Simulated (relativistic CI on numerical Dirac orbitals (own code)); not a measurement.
# Mn²⁺: relativistic CI calculation

Mn²⁺. Computed at this level: Dirac-Coulomb-Breit CI, KLI orbitals optimised for each configuration, model QED (radiative potential, 1s self-energy scaled to tabulated hydrogen-like ionisation energies), valence Slater integrals scaled by 0.9, multiplet model of core-to-valence dipole absorption in a parametric crystal field (relativistic CI on numerical Dirac orbitals, in-house).

Input file:
```
atom Mn  Z=25  charge=2  electrons=23
nucleus A=55  rms_radius_fm=3.7057
hamiltonian dirac-coulomb  breit=on  qed=on  c_scale=1
orbitals kli  potential=per-configuration
slater_scale 0.9
correlation none
mixing on
configurations
  [Ar] 3d5
  [He] 2s2 2p5 3s2 3p6 3d6
end
absorption L2,3 T=300 lorentz=0.4 gauss=0.3
crystal_field Oh 10Dq=11800
```

Hardware: 1 CPU thread, shared host.

The run was one of a batch that the task file lists, launched with:
```bash
python <driver script> task.json out
```

The program writes its results to a structured record and prints no log; tables and figures of this report are taken from that record.

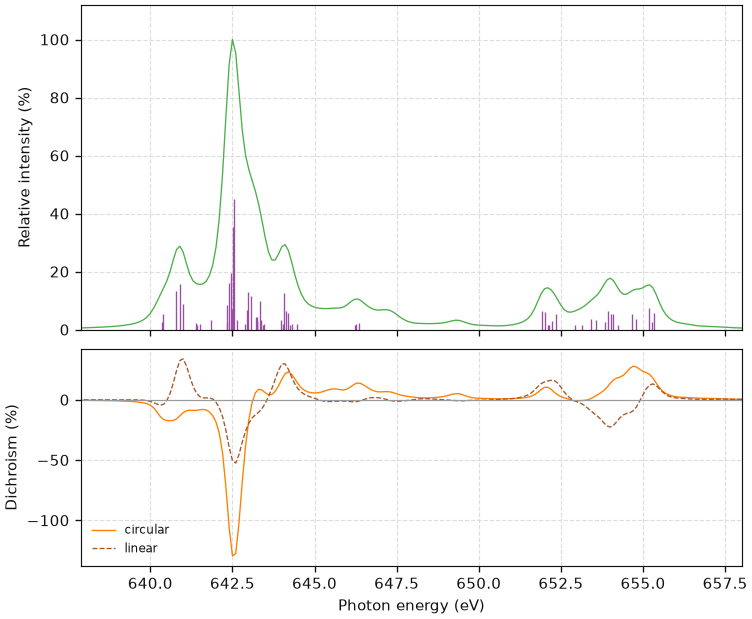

Fig. 1: L₂,₃ X-ray absorption of Mn²⁺ (manganese, Z = 25), [Ar] 3d⁵, in a field of Oh symmetry with 10Dq = 11,800 cm⁻¹. Sticks are the strongest transitions, on a scale of their own. Multiplet model: relativistic Dirac–Coulomb–Breit theory, one configuration a step, Slater integrals scaled by 0.9, 300 K, Voigt broadening (Lorentzian 0.4 eV, Gaussian 0.3 eV full widths), computed with a radial Dirac CI code. Dichroism is for the ground state at zero temperature, magnetised by an exchange field of 10 meV on Sz (linear: z less the mean of x and y). The main maxima lie at 640.9 eV (29), 642.5 eV (100), 644.1 eV (29), 646.3 eV (11), 652.1 eV (14), 654.0 eV (18) and 655.2 eV (15), heights in % of the largest; the centroid is at 645.5 eV. The lower edge holds 0.78 of the intensity (branching ratio, edges parted at 651 eV, split at the minimum of the curve and uncertain by about 0.02), and the core spin-orbit splitting of the orbitals is 10.8 eV. The ground state has S = 2.50. The circular dichroism (Δm = −1 less Δm = +1) is largest at 642.5 eV, −129 % of the isotropic maximum; its integrals over the lower and upper edge are −0.069 and 0.066 of the sum over the three polarisations. The magnetised ground state has ⟨Lz⟩ = 0.00 and ⟨Sz⟩ = −2.50.

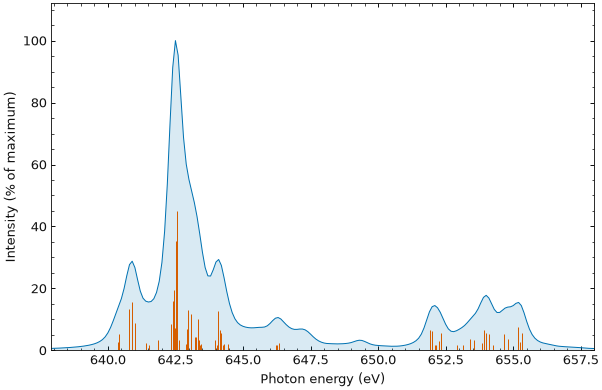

Fig. 2: L₂,₃ X-ray absorption of Mn²⁺, [Ar] 3d⁵, in a field of Oh symmetry with 10Dq = 11,800 cm⁻¹. The ground state has S = 2.50.

Results in brief:

- outcome: converged
- CPU time: 1.5 s

Remarks:

Caveats: free-ion energies, so absolute edge positions are off by a few eV from solids.
